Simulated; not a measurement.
Run report: GeNH5OF2, geometry relaxation (part 1 of 2)

GeNH5OF2, computed with RKS r2SCAN-D4/def2-SVP.

The input holds or restrains some coordinates. It belongs to a series of runs on one base structure; here: pulled along the bonds that form and break, towards end A. Figures and captions count atoms from 1; the log counts them from 0 in places.

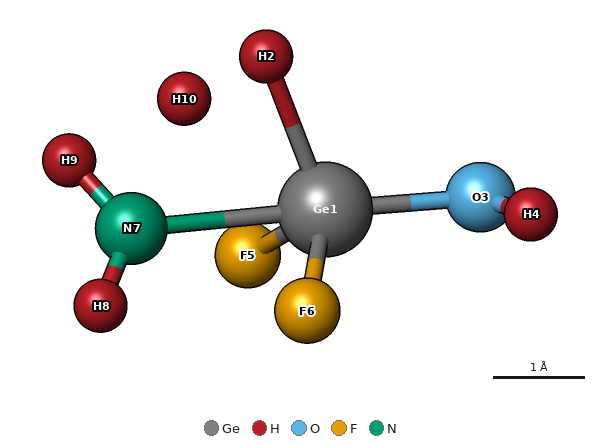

**Figure 1.** The input geometry (ball-and-stick view, seen on its broad side; atoms are numbered from 1 in the order of the input). Sticks mark near contacts.

Input file:
```yaml
crystal:
  periodic: [false, false, false]
  atoms:
    - { symbol: Ge, position_ang: [0.0, 0.0, 0.0] }
    - { symbol: H, position_ang: [0.0, 0.0, 1.9] }
    - { symbol: O, position_ang: [1.6691, 0.0, -0.5894] }
    - { symbol: H, position_ang: [1.9855, -0.9521, -0.7061] }
    - { symbol: F, position_ang: [-0.7913, 1.3709, -0.5594] }
    - { symbol: F, position_ang: [-0.7913, -1.3709, -0.5594] }
    - { symbol: "N", position_ang: [-2.0973, 0.0, 0.6969] }
    - { symbol: H, position_ang: [-2.8173, -0.6071, 0.2106] }
    - { symbol: H, position_ang: [-2.3831, 0.6071, 1.5174] }
    - { symbol: H, position_ang: [-1.0245, 0.0, 1.831] }
basis:
  gaussian: { orbitals: def2-SVP }
hamiltonian:
  xc: r2scan
  dispersion: d4
relax:
  f_tol: 0.15
  max_steps: 25
  restrain:
    - { distance: [0, 6], at: 3.11, k: 30.0 }
    - { distance: [9, 1], at: 1.86, k: 30.0 }
    - { distance: [0, 1], at: 1.55, k: 30.0 }
    - { distance: [9, 6], at: 1.06, k: 30.0 }
output:
  orbitals: {}
```

Launched with:
```bash
dft run input.yaml --threads 4 --pin off --max-ram 5120MiB --backend cpu --events-out ev --progress --plain --runs-dir out
```

Output:
```
The last accepted step is kept in [file] (removed where the run ends without a failure and the disk answers)
Engine: dft, aarch64-unknown-linux-gnu
Functional definition: r2SCAN
  parameter k0 = 0.174
  parameter k1 = 0.065
  parameter a1 = 4.9479
  exchange = r2scan_x(k0 = k0, k1 = k1, a1 = a1)
  correlation = r2scan_c
1252 factors; their error is unknown
mean field evaluation 1: about -65535.2990 eV, gradient 8.7e1 eV
mean field evaluation 2: about -65457.6984 eV, gradient 1.8e2 eV
mean field evaluation 4: about -65547.5045 eV, gradient 3.1e1 eV
mean field evaluation 8: about -65549.8062 eV, gradient 1.5e-1 eV
mean field evaluation 16: about -65549.7439 eV, gradient 1.9e-3 eV
mean field -65549.74393286 eV, -2408.9086583203 hartree, gradient 1.7e-5 eV, S^2 0.000000; 0 other end points of the search recorded, 0 dependent functions left out
the calculation of the forces begins
reference -65549.74394260 eV, -2408.9086586781 hartree; 35, 35 occupied and 78, 78 virtual orbitals, 1252 factors
relax step   1: F+E_penalty+E_count = -65549.79191392 eV  Δ(F+E_penalty+E_count) = +0.000e0 eV  max|allowed force component| = 3.513e0 eV/Å  E_restraint = 28.16561924 eV  max|allowed force component, restraints' pulls added| = 3.573e1 eV/Å  Δτ_max = 0.0000 Å  (31 SCF iters, accepted)
  distance Ge 0 - N 6 = 2.2101 Å
  distance H 9 - H 1 = 1.0268 Å
  distance Ge 0 - H 1 = 1.9000 Å
  distance H 9 - N 6 = 1.5611 Å
these checks for a lower state are left out or cut short: starts, cluster_reference, orbital_swaps, neighbouring_geometries, increment
1252 factors; their error is unknown
mean field -65550.48281319 eV, -2408.9358116716 hartree, gradient 1.9e-5 eV, S^2 0.000000; 0 other end points of the search recorded, 0 dependent functions left out
[... from here on the field's lines of each further geometry are left out, up to the last ...]
relax step   2: F+E_penalty+E_count = -65550.52722667 eV  Δ(F+E_penalty+E_count) = -7.353e-1 eV  max|allowed force component| = 3.409e0 eV/Å  E_restraint = 13.75248018 eV  max|allowed force component, restraints' pulls added| = 2.424e1 eV/Å  Δτ_max = 0.1972 Å  (37 SCF iters, accepted)
relax step   3: F+E_penalty+E_count = -65551.54977767 eV  Δ(F+E_penalty+E_count) = -1.023e0 eV  max|allowed force component| = 6.064e0 eV/Å  E_restraint = 4.99259653 eV  max|allowed force component, restraints' pulls added| = 1.199e1 eV/Å  Δτ_max = 0.1948 Å  (35 SCF iters, accepted)
relax step   4: F+E_penalty+E_count = -65552.96194139 eV  Δ(F+E_penalty+E_count) = -1.412e0 eV  max|allowed force component| = 6.024e0 eV/Å  E_restraint = 0.93979690 eV  max|allowed force component, restraints' pulls added| = 5.792e0 eV/Å  Δτ_max = 0.1948 Å  (34 SCF iters, accepted)
relax step   5: F+E_penalty+E_count = -65553.85274822 eV  Δ(F+E_penalty+E_count) = -8.908e-1 eV  max|allowed force component| = 3.301e0 eV/Å  E_restraint = 0.09140035 eV  max|allowed force component, restraints' pulls added| = 2.365e0 eV/Å  Δτ_max = 0.1946 Å  (34 SCF iters, accepted)
relax step   6: F+E_penalty+E_count = -65554.31410803 eV  Δ(F+E_penalty+E_count) = -4.614e-1 eV  max|allowed force component| = 1.570e0 eV/Å  E_restraint = 0.02061648 eV  max|allowed force component, restraints' pulls added| = 1.570e0 eV/Å  Δτ_max = 0.1997 Å  (35 SCF iters, accepted)
relax step   7: F+E_penalty+E_count = -65554.45087728 eV  Δ(F+E_penalty+E_count) = -1.368e-1 eV  max|allowed force component| = 1.043e0 eV/Å  E_restraint = 0.01234949 eV  max|allowed force component, restraints' pulls added| = 3.059e-1 eV/Å  Δτ_max = 0.1999 Å  (35 SCF iters, accepted)
relax step   8: F+E_penalty+E_count = -65554.48981451 eV  Δ(F+E_penalty+E_count) = -3.894e-2 eV  max|allowed force component| = 9.492e-1 eV/Å  E_restraint = 0.01170479 eV  max|allowed force component, restraints' pulls added| = 5.105e-1 eV/Å  Δτ_max = 0.1762 Å  (35 SCF iters, accepted)
relax step   9: F+E_penalty+E_count = -65554.51249505 eV  Δ(F+E_penalty+E_count) = -2.268e-2 eV  max|allowed force component| = 1.012e0 eV/Å  E_restraint = 0.01013512 eV  max|allowed force component, restraints' pulls added| = 2.431e-1 eV/Å  Δτ_max = 0.2000 Å  (35 SCF iters, accepted)
relax step  10: F+E_penalty+E_count = -65554.54648807 eV  Δ(F+E_penalty+E_count) = -3.399e-2 eV  max|allowed force component| = 9.612e-1 eV/Å  E_restraint = 0.01273835 eV  max|allowed force component, restraints' pulls added| = 1.607e-1 eV/Å  Δτ_max = 0.1831 Å  (35 SCF iters, accepted)
relax step  11: F+E_penalty+E_count = -65554.56649332 eV  Δ(F+E_penalty+E_count) = -2.001e-2 eV  max|allowed force component| = 9.508e-1 eV/Å  E_restraint = 0.01285377 eV  max|allowed force component, restraints' pulls added| = 3.666e-1 eV/Å  Δτ_max = 0.1998 Å  (35 SCF iters, accepted)
relax step  12: F+E_penalty+E_count = -65554.57508471 eV  Δ(F+E_penalty+E_count) = -8.591e-3 eV  max|allowed force component| = 9.661e-1 eV/Å  E_restraint = 0.01284441 eV  max|allowed force component, restraints' pulls added| = 2.534e-1 eV/Å  Δτ_max = 0.2000 Å  (35 SCF iters, accepted)
the calculation of the forces begins
reference -65554.54060287 eV, -2409.0849326918 hartree; 35, 35 occupied and 78, 78 virtual orbitals, 1252 factors
relax step  13: F+E_penalty+E_count = -65554.58179630 eV  Δ(F+E_penalty+E_count) = -6.712e-3 eV  max|allowed force component| = 9.347e-1 eV/Å  E_restraint = 0.01363174 eV  max|allowed force component, restraints' pulls added| = 8.429e-2 eV/Å  Δτ_max = 0.1108 Å  (30 SCF iters, accepted)
  distance Ge 0 - N 6 = 3.1092 Å
  distance H 9 - H 1 = 1.8723 Å
  distance Ge 0 - H 1 = 1.5354 Å
  distance H 9 - N 6 = 1.0367 Å
1252 factors; their error is unknown
mean field evaluation 128: about -65554.5406 eV, gradient 2.8e-2 eV
```

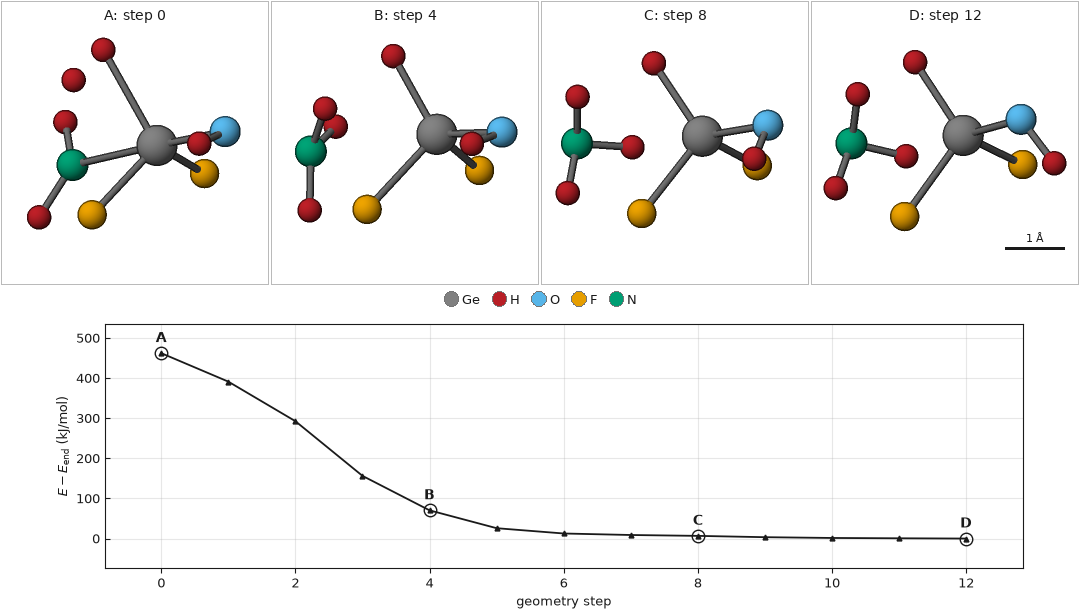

**Figure 2.** Frames of the restrained relaxation (ball-and-stick view, seen at a tilt) above the curves, on which the letters mark them (the first geometry is step 0 here and step 1 in the log).

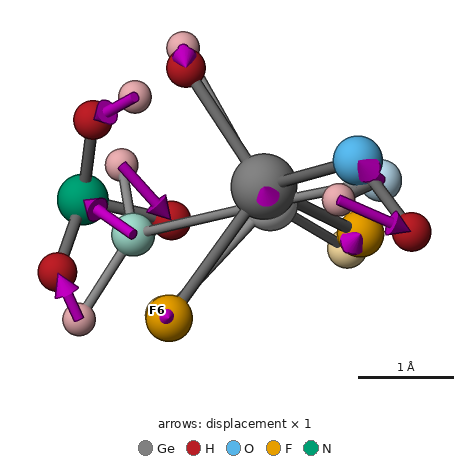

**Figure 3.** Start (faint) and end (solid) with the displacements as pink arrows, at true length (ball-and-stick view, seen at a tilt). The two geometries are laid on each other by the best rigid fit. The atom that moves furthest after the best rigid fit is H4 (0.89 Å). By element the largest moves are H 0.89 Å, N 0.84 Å, O 0.49 Å, F 0.40 Å, Ge 0.33 Å. Among the contacts that change: Ge1–N7 2.210 → 3.109 Å, N7–H10 1.561 → 1.037 Å, Ge1–H2 1.900 → 1.535 Å, Ge1–F5 1.679 → 1.733 Å. New bonds form: N7–H10 (1.56 → 1.04 Å). Bonds break: Ge1–N7 (2.21 → 3.11 Å). Among the angles that change: H8–N7–H9 120.0° → 106.6°, F5–Ge1–F6 109.5° → 103.7°, Ge1–O3–H4 109.5° → 113.6°. The energy falls by 462.2 kJ/mol in 12 geometry steps. The largest force component goes from 3.5 to 0.93 eV/Å. (Atoms are counted from 1 in the order of the input.)

```
mean field -65554.54059363 eV, -2409.0849323523 hartree, gradient 9.2e-6 eV, S^2 0.000000; 1 other end points of the search recorded, 0 dependent functions left out
the calculation of the forces begins
reference -65554.54060287 eV, -2409.0849326918 hartree; 35, 35 occupied and 78, 78 virtual orbitals, 1252 factors
Total energy: -65554.58180554 eV, -2409.0864468619 hartree
Atom 0 at     0.238313    -0.166858     0.130677 Å, force    -0.049735     0.001364     0.361153 eV/Å
Atom 1 at     0.107074    -0.192119     1.660260 Å, force     0.417114    -0.039569    -0.455056 eV/Å
Atom 2 at     1.909224    -0.320201    -0.360527 Å, force    -0.039987     0.036976     0.033788 eV/Å
Atom 3 at     2.038087    -0.264256    -1.318142 Å, force    -0.012852    -0.008040    -0.004209 eV/Å
Atom 4 at    -0.420734     1.283589    -0.551016 Å, force     0.034299    -0.016915     0.008127 eV/Å
Atom 5 at    -0.672613    -1.427699    -0.631266 Å, force    -0.000696    -0.003208     0.016233 eV/Å
Atom 6 at    -2.606762     0.049121     1.366024 Å, force     0.575426    -0.052068     0.393189 eV/Å
Atom 7 at    -2.624167    -0.747077     0.728007 Å, force     0.009809    -0.000344    -0.012176 eV/Å
Atom 8 at    -2.478076     0.882009     0.790476 Å, force     0.001331    -0.004212    -0.016709 eV/Å
Atom 9 at    -1.740546    -0.048610     1.927107 Å, force    -0.934709     0.086016    -0.324340 eV/Å
Dipole moment:     0.415126    -0.018619    -0.073442 e Å
```

Trajectory as extended XYZ (Å, eV, eV/Å), 13 frames, from step=1 to step=13:
```
10
Properties=species:S:1:pos:R:3:forces:R:3 step=1 energy=-65549.79191
Ge    0.0000    0.0000    0.0000   -1.4209   0.8429   2.2886
H     0.0000    0.0000    1.9000    0.0134   0.2224  -0.8460
O     1.6691    0.0000   -0.5894    0.3150  -1.7207  -0.0950
H     1.9855   -0.9521   -0.7061   -0.5230   1.6433   0.1984
F    -0.7913    1.3709   -0.5594    1.2951   2.7443  -1.8663
F    -0.7913   -1.3709   -0.5594    0.7965  -2.7532  -1.6067
N    -2.0973    0.0000    0.6969    0.3567   0.2444   3.5126
H    -2.8173   -0.6071    0.2106    0.7532   0.5734   1.6640
H    -2.3831    0.6071    1.5174   -1.1275   0.0521  -1.9417
H    -1.0245    0.0000    1.8310   -0.4584  -1.8490  -1.3077
10
Properties=species:S:1:pos:R:3:forces:R:3 step=2 energy=-65550.52723
Ge    0.0989    0.0049    0.0223   -3.2384   0.7624   2.6520
H     0.1296    0.0020    1.8303    0.3152   0.0901  -1.8120
O     1.6937   -0.0062   -0.5981    1.4796  -1.1512  -0.7048
H     1.9849   -0.9468   -0.7059   -0.1103   0.9858   0.0088
F    -0.7648    1.3755   -0.5647    1.5313   0.9664  -0.8788
F    -0.7678   -1.3727   -0.5611    1.0174  -0.9457  -0.5995
N    -2.1833   -0.0118    0.8057    3.4092   0.1091   2.5727
H    -2.8231   -0.6049    0.2279    0.6254   0.0550   1.9548
H    -2.4113    0.6255    1.5268   -2.9371   1.8014  -0.2376
H    -1.2070   -0.0175    1.7583   -2.0923  -2.6733  -2.9556
```

The r2SCAN-D4/def2-SVP relaxation behind this (10 atoms in its input) took 35 s on 4 threads of Arm Neoverse V1, with a peak memory of 0.2 GiB. The host was shared with other jobs. The program was a development build.
